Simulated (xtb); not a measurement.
# Run report: C$_{2}$H$_{5}$AsSi, frequency calculation (part 1 of 2)

C$_{2}$H$_{5}$AsSi, SMILES C#C[SiH2][AsH2], computed with GFN2-xTB (xtb 6.7.1 later snapshot).

The geometry was optimised with GFN2-xTB.

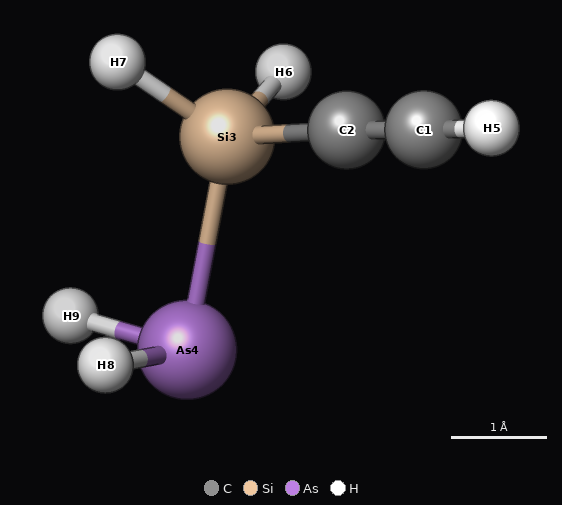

Fig. 1: The structure as given in the input (ball-and-stick view, seen at a tilt; atoms are numbered from 1 in the order of the input). Bond lengths as drawn: As–H 1.50 Å, As–Si 2.33 Å, C–C 1.20 Å, C–H 1.05 Å, C–Si 1.85 Å and H–Si 1.47 Å.

### Input file (start.xyz)
```
9

C      0.49702     0.82910    -2.38165
C      0.45098     0.66216    -1.19165
Si     0.33068     0.36446     0.63437
As    -1.59060    -0.89607     1.03981
H      0.54735     0.98338    -3.42189
H      0.23410     1.68620     1.28034
H      1.60349    -0.25926     1.03516
H     -0.93300    -2.15973     0.56503
H     -1.14003    -1.21025     2.44048
```

### File .CHRG
```
0
```

### File .UHF
```
0
```

### File input.inp
```
$symmetry
   desy=0.3
$end
```

Run on 1 thread of Arm Neoverse V1, 24 GiB of memory available, shared host.

Launch command:
```bash
xtb start.xyz -I input.inp --hess --gfn 2 > run.log
```

### Log
```
* xtb version 6.7.1
   ID    Z sym.   atoms
    1    6 C      1, 2
    2   14 Si     3
    3   33 As     4
    4    1 H      5-9

           -------------------------------------------------
          |                Calculation Setup                |
           -------------------------------------------------

          program call               : xtb start.xyz -I input.inp --hess --gfn 2
          coordinate file            : start.xyz
          omp threads                :                     1

           -------------------------------------------------
          |                 G F N 2 - x T B                 |
           -------------------------------------------------

      * Hamiltonian:
        H0-scaling (s, p, d)           1.850000    2.230000    2.230000
        zeta-weighting                 0.500000
      * Dispersion:
        s8                             2.700000
        a1                             0.520000
        a2                             5.000000
        s9                             5.000000
      * Repulsion:
        kExp                           1.500000    1.000000
        rExp                           1.000000
      * Coulomb:
        alpha                          2.000000
        third order                    shell-resolved
        anisotropic                    true
        a3                             3.000000
        a5                             4.000000
        cn-shift                       1.200000
        cn-exp                         4.000000
        max-rad                        5.000000

          ...................................................
          :                      SETUP                      :
          :.................................................:
          :  # basis functions                  33          :
          :  # atomic orbitals                  31          :
          :  # shells                           15          :
          :  # electrons                        22          :
          :  max. iterations                   250          :
          :  Hamiltonian                  GFN2-xTB          :
          :  restarted?                      false          :
          :  GBSA solvation                  false          :
          :  PC potential                    false          :
          :  electronic temp.          300.0000000     K    :
          :  accuracy                    1.0000000          :
          :  -> integral cutoff          0.2500000E+02      :
          :  -> integral neglect         0.1000000E-07      :
          :  -> SCF convergence          0.1000000E-05 Eh   :
          :  -> wf. convergence          0.1000000E-03 e    :
          :  Broyden damping             0.4000000          :
          :  net charge                          0          :
          :  unpaired electrons                  0          :
          ...................................................

 iter      E             dE          RMSdq      gap      omega  full diag
   1    -10.9262879 -0.109263E+02  0.120E+01    4.60       0.0  T
   2    -10.9988146 -0.725267E-01  0.543E+00    4.03       1.0  T
   3    -11.0143590 -0.155444E-01  0.367E+00    4.37       1.0  T
   4    -11.0110045  0.335455E-02  0.154E+00    4.24       1.0  T
   5    -11.0190345 -0.803002E-02  0.856E-01    4.22       1.0  T
   6    -11.0227318 -0.369732E-02  0.294E-01    4.27       1.0  T
   7    -11.0228971 -0.165277E-03  0.115E-01    4.25       1.0  T
   8    -11.0229023 -0.521754E-05  0.228E-02    4.25       1.5  T
   9    -11.0229025 -0.183181E-06  0.137E-02    4.25       2.4  T
  10    -11.0229026 -0.100200E-06  0.995E-03    4.25       3.4  T
  11    -11.0229027 -0.482264E-07  0.258E-03    4.25      12.9  T
  12    -11.0229027 -0.153641E-07  0.416E-04    4.25      80.2  T
  13    -11.0229027 -0.273488E-10  0.268E-04    4.25     124.6  T

   *** convergence criteria satisfied after 13 iterations ***

         #    Occupation            Energy/Eh            Energy/eV
      -------------------------------------------------------------
         1        2.0000           -0.7171404             -19.5144
       ...           ...                  ...                  ...
         5        2.0000           -0.4420410             -12.0285
         6        2.0000           -0.4372442             -11.8980
         7        2.0000           -0.4280354             -11.6474
         8        2.0000           -0.4196143             -11.4183
         9        2.0000           -0.4159727             -11.3192
        10        2.0000           -0.4109817             -11.1834
        11        2.0000           -0.3677868             -10.0080 (HOMO)
        12                         -0.2117773              -5.7628 (LUMO)
        13                         -0.2042837              -5.5588
        14                         -0.1892993              -5.1511
        15                         -0.1672576              -4.5513
        16                         -0.1528989              -4.1606
       ...                                ...                  ...
        31                          1.4117284              38.4151
      -------------------------------------------------------------
                  HL-Gap            0.1560096 Eh            4.2452 eV
             Fermi-level           -0.2897821 Eh           -7.8854 eV

 SCC (total)                   0 d,  0 h,  0 min,  0.005 sec
 SCC setup                      ...        0 min,  0.000 sec (  1.299%)
 Dispersion                     ...        0 min,  0.000 sec (  0.867%)
 classical contributions        ...        0 min,  0.000 sec (  0.144%)
 integral evaluation            ...        0 min,  0.001 sec ( 12.772%)
 iterations                     ...        0 min,  0.003 sec ( 60.568%)
 molecular gradient             ...        0 min,  0.001 sec ( 22.878%)
 printout                       ...        0 min,  0.000 sec (  1.255%)

         :::::::::::::::::::::::::::::::::::::::::::::::::::::
         ::                     SUMMARY                     ::
         :::::::::::::::::::::::::::::::::::::::::::::::::::::
         :: total energy             -10.842369423322 Eh    ::
         :: gradient norm              0.000133480251 Eh/a0 ::
         :: HOMO-LUMO gap              4.245235941152 eV    ::
         ::.................................................::
         :: SCC energy               -11.022898726876 Eh    ::
         :: -> isotropic ES            0.012942918888 Eh    ::
         :: -> anisotropic ES         -0.001129561229 Eh    ::
         :: -> anisotropic XC          0.011434495845 Eh    ::
         :: -> dispersion             -0.006044536119 Eh    ::
         :: repulsion energy           0.180529303554 Eh    ::
         :: add. restraining           0.000000000000 Eh    ::
         :: total charge              -0.000000000000 e     ::
         :::::::::::::::::::::::::::::::::::::::::::::::::::::

           -------------------------------------------------
          |                Numerical Hessian                |
           -------------------------------------------------
step length          :   0.00500
SCC accuracy         :   0.30000
Hessian scale factor :   1.00000
frozen atoms in %    :   0.00000    0
RMS gradient         :   0.00013
estimated CPU  time      0.00 min

writing file <hessian>, containing the non-mass-weighted Hessian matrix in atomic units (Eₕ/Bohr²).

 projected vibrational frequencies (cm⁻¹)
eigval :       -0.00    -0.00     0.00     0.00     0.00     0.00
eigval :       77.73    81.92   204.89   247.28   363.54   397.30
eigval :      559.74   617.80   638.74   657.30   677.13   684.17
eigval :      720.03   789.89  1010.36  1896.14  1915.64  2149.83
eigval :     2164.77  2201.18  3347.10
           -------------------------------------------------
          |                Property Printout                |
           -------------------------------------------------

    * Orbital Energies and Occupations

         #    Occupation            Energy/Eh            Energy/eV
      -------------------------------------------------------------
         1        2.0000           -0.7171406             -19.5144
         2        2.0000           -0.6005061             -16.3406
         3        2.0000           -0.5807220             -15.8022
         4        2.0000           -0.5112344             -13.9114
         5        2.0000           -0.4420404             -12.0285
         6        2.0000           -0.4372441             -11.8980
         7        2.0000           -0.4280350             -11.6474
         8        2.0000           -0.4196137             -11.4183
         9        2.0000           -0.4159721             -11.3192
        10        2.0000           -0.4109813             -11.1834
        11        2.0000           -0.3677861             -10.0080 (HOMO)
        12                         -0.2117773              -5.7628 (LUMO)
        13                         -0.2042834              -5.5588
        14                         -0.1892990              -5.1511
        15                         -0.1672572              -4.5513
        16                         -0.1528986              -4.1606
        17                         -0.1160375              -3.1575
        18                         -0.0896468              -2.4394
        19                         -0.0151743              -0.4129
        20                          0.0039233               0.1068
        21                          0.0157509               0.4286
        22                          0.0986360               2.6840
       ...                                ...                  ...
        31                          1.4117290              38.4151
      -------------------------------------------------------------
                  HL-Gap            0.1560088 Eh            4.2452 eV
             Fermi-level           -0.2897817 Eh           -7.8854 eV

     #   Z          covCN         q      C6AA      α(0)
     1   6          1.910    -0.081    33.310     9.321
     2   6          1.861    -0.132    34.850     9.536
     3  14          3.637     0.445    98.999    19.084
     4  33          2.868     0.003   214.199    26.823
     5   1          0.928     0.071     2.072     2.251
     6   1          0.915    -0.105     5.748     3.750
     7   1          0.916    -0.088     5.164     3.554
     8   1          0.972    -0.054     4.177     3.194
     9   1          0.971    -0.060     4.328     3.251

 Mol. C6AA /au·bohr⁶  :       2146.259781
 Mol. C8AA /au·bohr⁸  :      96088.362013
 Mol. α(0) /au        :         80.763123

Wiberg/Mayer (AO) data.
largest (>0.10) Wiberg bond orders for each atom
```

Cost: the xtb run behind this (9 atoms in its input) took 0.23 s on one thread of Arm Neoverse V1. The machine was shared with other jobs.
